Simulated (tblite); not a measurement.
# C2H6BF (BMe2F): GFN2-xTB

Aim: the energy change on altering one bond length of C2H6BF (BMe2F) at GFN2-xTB, from 2 runs. The job is set up through a Python script.

Program for the calculation: tblite 0.8.0.

19 further runs of the same task are left out: 19 set aside as unsound or not needed.

## Step 1: The structure to begin with

C2H6BF has 10 atoms, charge 0, and is taken as a singlet. As SMILES, `CB(C)F`. Geometry: optimised at GFN2-xTB.

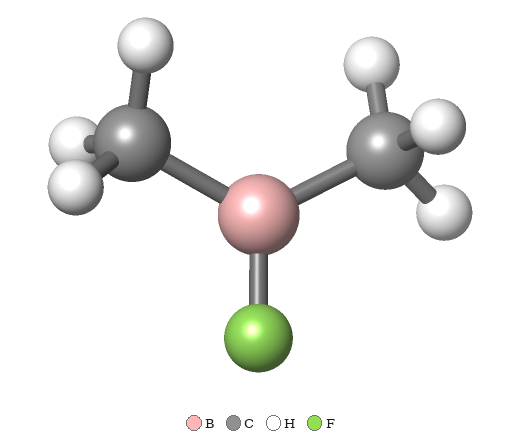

The structure, seen from a chosen angle (boron pink, carbon grey, hydrogen white, fluorine green).

## Step 2: Vibrational wavenumbers at GFN2-xTB

input.xyz reads:

```xyz
10
start geometry
B     -0.284466    -0.485772    -0.012481
C      1.292528    -0.559615     0.010259
H      1.634243    -0.612616     1.043949
H      1.765846     0.312218    -0.431885
H      1.668737    -1.450401    -0.486756
C     -1.116987     0.855813    -0.003421
H     -1.362863     1.132704    -1.028640
H     -0.576059     1.692376     0.428804
H     -2.063409     0.744576     0.520398
F     -0.957569    -1.629273    -0.040234
```

run.py reads:

```python
import json
import numpy as np
from tblite.interface import Calculator
from tblite.interface import symbols_to_numbers
from ase.data import atomic_masses

symbols = list(map(str, np.loadtxt("input.xyz", skiprows=2, usecols=0, dtype=str, ndmin=1)))
numbers = np.array(symbols_to_numbers(symbols))
positions = np.loadtxt("input.xyz", skiprows=2, usecols=(1, 2, 3), ndmin=2) / 0.529177210903

calculator = Calculator("GFN2-xTB", numbers, positions, charge=0, uhf=0)
calculator.set("verbosity", 0)
calculator.set("accuracy", 0.01)
res = calculator.singlepoint()
h = 0.005  # bohr
n = positions.size
H, D = np.zeros((n, n)), np.zeros((n, 3))
for a in range(n):
    g, d = [], []
    for sign in (1, -1):
        x = positions.ravel().copy()
        x[a] += sign * h
        calculator.update(x.reshape(-1, 3))
        y = calculator.singlepoint()
        g.append(y.get('gradient').ravel())
        d.append(y.get('dipole'))
    H[a], D[a] = (g[0] - g[1]) / (2 * h), (d[0] - d[1]) / (2 * h)
mass = np.repeat(atomic_masses[numbers], 3)
H = (H + H.T) / 2 / np.sqrt(np.outer(mass, mass))
# project out translations and rotations
com = positions - atomic_masses[numbers] @ positions / atomic_masses[numbers].sum()
T = [np.tile(v, len(numbers)) for v in np.eye(3)] + [np.cross(com, v).ravel() for v in np.eye(3)]
U, sv, _ = np.linalg.svd((np.array(T) * np.sqrt(mass)).T)
Q = U[:, (sv > 1e-3 * sv.max()).sum():]
w, V = np.linalg.eigh(Q.T @ H @ Q)
freq = np.sign(w) * np.sqrt(np.abs(w)) * 5140.487
inten = (((Q @ V).T / np.sqrt(mass)) @ D) ** 2
inten = inten.sum(axis=1) * 974.88
print(f"E = {res.get('energy'):.8f} Eh, max gradient {np.abs(res.get('gradient')).max():.2e} Eh/bohr")
print("mode   frequency/cm^-1   IR/(km/mol)")
for i, (v, s) in enumerate(zip(freq, inten), 1):
    print(f"{i:4d} {v:14.2f} {s:14.3f}")
zpe = freq[freq > 0].sum() / 2 / 219474.63
print(f"imaginary modes: {(freq < -10).sum()}, zero-point energy {zpe:.6f} Eh = {zpe * 627.5095:.4f} kcal/mol")
out = {k: np.asarray(res.get(k)).tolist() for k in ("energy", "gradient", "charges", "dipole", "orbital-energies", "orbital-occupations")}
out.update(symbols=symbols, positions=(positions * 0.529177210903).tolist(), frequencies=freq.tolist(), intensities=inten.tolist(), zpe=zpe)
json.dump(out, open("results.json", "w"))
```

The run is started by

```
python run.py
```

The log of the run:

```text
E = -13.34699288 Eh, max gradient 2.62e-05 Eh/bohr
mode   frequency/cm^-1   IR/(km/mol)
   1          25.78          0.800
   2          69.62          1.877
   3         276.90          0.255
   4         344.56          3.293
   5         374.92         10.031
   6         692.46          0.071
   7         732.92          0.548
   8         857.67          8.958
   9         894.56          4.726
  10         895.63        171.535
  11        1155.94        253.454
  12        1272.05        372.436
  13        1378.81         70.431
  14        1383.32         22.846
  15        1476.62          2.264
  16        1477.90          0.500
  17        1481.52          3.935
  18        1483.55          0.984
  19        3004.55          0.242
  20        3006.90         33.758
  21        3041.26         17.115
  22        3043.48         20.216
  23        3051.50          8.661
  24        3055.26         42.594
imaginary modes: 0, zero-point energy 0.078546 Eh = 49.2883 kcal/mol
```

Run time: 0.63 s. Hardware: 1 thread of Intel Xeon at 2.70GHz, shared host.

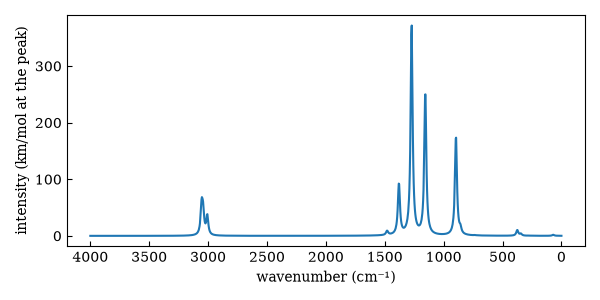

Harmonic infrared spectrum, unscaled, lines broadened by 10 cm⁻¹.

## Step 3: The distorted shape: energy and gradient at GFN2-xTB

geom.xyz reads:

```xyz
10
start geometry
B     -0.584984     0.226762     0.385437
C      0.992136     0.153242     0.408507
H      1.336696     0.101092     1.441467
H      1.464326     1.024732    -0.035143
H      1.667510    -1.450080    -0.485890
C     -1.417244     1.568282     0.393867
H     -1.661624     1.844982    -0.631693
H     -0.875854     2.403302     0.827067
H     -2.363904     1.457542     0.918107
F     -1.258534    -0.916608     0.355827
```

calc.py reads:

```python
# GFN2-xTB energy and gradient
import json
import numpy as np
from tblite.interface import Calculator
from tblite.interface import symbols_to_numbers

symbols = list(map(str, np.loadtxt("geom.xyz", skiprows=2, usecols=0, dtype=str, ndmin=1)))
numbers = np.array(symbols_to_numbers(symbols))
positions = np.loadtxt("geom.xyz", skiprows=2, usecols=(1, 2, 3), ndmin=2) / 0.5291772

calc = Calculator("GFN2-xTB", numbers, positions, charge=0, uhf=0)
calc.set("verbosity", 0)
calc.set("accuracy", 0.1)
calc.add("spin-polarization", 1.0)
sp = calc.singlepoint()

print(f"E(total): {sp.get('energy') * 627.5095:.8f} kcal/mol")
eps = np.atleast_2d(sp.get("orbital-energies")) * 27.211386
occ = np.atleast_2d(sp.get("orbital-occupations"))
filled = occ.sum(axis=0) if eps.shape[0] == 1 else occ[0]
homo = np.nonzero(filled > 0.5)[0].max()
print("  MO   occupation   energy/eV")
for i in range(max(0, homo - 4), min(eps.shape[1], homo + 5)):
    print(f"{i + 1:4d} {filled[i]:10.4f} {eps[0, i]:12.4f}")
mu = sp.get("dipole") * 2.541746
print(f"Dipole moment: {np.linalg.norm(mu):.4f} D, components " + " ".join(f"{c:.4f}" for c in mu))
q = sp.get("charges")
g = sp.get("gradient")
print("atom     charge      dE/dx        dE/dy        dE/dz   (Eh/bohr)")
for i, s in enumerate(symbols):
    print(f"{s:<2}{i + 1:<3} {q[i]:9.4f} {g[i, 0]:12.7f} {g[i, 1]:12.7f} {g[i, 2]:12.7f}")
print(f"gradient norm {np.linalg.norm(g):.6f} Eh/bohr")
out = {k: np.asarray(sp.get(k)).tolist() for k in ("energy", "gradient", "charges", "dipole", "orbital-energies", "orbital-occupations")}
out.update(symbols=symbols, positions=(positions * 0.529177210903).tolist())
json.dump(out, open("results.json", "w"))
```

The run is started by

```
python calc.py
```

The log of the run:

```text
E(total): -8302.06645404 kcal/mol
  MO   occupation   energy/eV
   8     1.0000     -12.9673
   9     1.0000     -12.8003
  10     1.0000     -12.5684
  11     1.0000     -11.6448
  12     1.0000     -10.8373
  13     0.0000      -7.7839
  14     0.0000      -5.9245
  15     0.0000       3.6701
  16     0.0000       4.6441
Dipole moment: 2.3227 D, components 0.2188 2.2623 0.4790
atom     charge      dE/dx        dE/dy        dE/dz   (Eh/bohr)
B 1      0.3791   -0.0084677    0.0148348    0.0062966
C 2     -0.1377   -0.0039351    0.0257492    0.0150880
H 3      0.0652   -0.0047098    0.0113664    0.0057966
H 4      0.0536   -0.0052168    0.0088754    0.0065843
H 5     -0.0631    0.0229820   -0.0571910   -0.0321803
C 6     -0.2000   -0.0011909   -0.0017017   -0.0001271
H 7      0.0652   -0.0003677    0.0003771    0.0000486
H 8      0.0436    0.0000571   -0.0009311   -0.0001597
H 9      0.0576   -0.0007781    0.0006634   -0.0000745
F 10    -0.2635    0.0016270   -0.0020424   -0.0012724
gradient norm 0.080134 Eh/bohr
```

Run time: 0.21 s. Hardware: 1 thread of Intel Xeon at 2.70GHz, shared host.

## Step 4: Results

At GFN2-xTB:

| quantity | value |
| --- | --- |
| first shape: total energy | -13.34699 Eh |
| first shape: dipole moment | 1.55 D |
| first shape: HOMO energy | -11.16 eV |
| first shape: LUMO energy | -5.98 eV |
| first shape: HOMO–LUMO gap | 5.17 eV |
| first shape: largest force on an atom | 0.002 eV/Å |
| first shape: lowest harmonic wavenumber | 26 cm⁻¹ |
| first shape: highest harmonic wavenumber | 3055 cm⁻¹ |
| first shape: zero-point energy | 206.2 kJ/mol |
| distorted shape: total energy | -13.23018 Eh |
| distorted shape: dipole moment | 2.32 D |
| distorted shape: HOMO energy | -10.84 eV |
| distorted shape: LUMO energy | -7.78 eV |
| distorted shape: HOMO–LUMO gap | 3.05 eV |
| distorted shape: largest force on an atom | 3.575 eV/Å |
| energy change with the C2–H5 bond stretched from 1.087 to 1.956 Å | 3.179 eV |

**Reading.** With the C2–H5 bond stretched from 1.087 to 1.956 Å the energy rises by 3.18 eV (307 kJ/mol). All 24 modes (first shape) are real, though the softest (26 cm⁻¹) is within numerical noise.
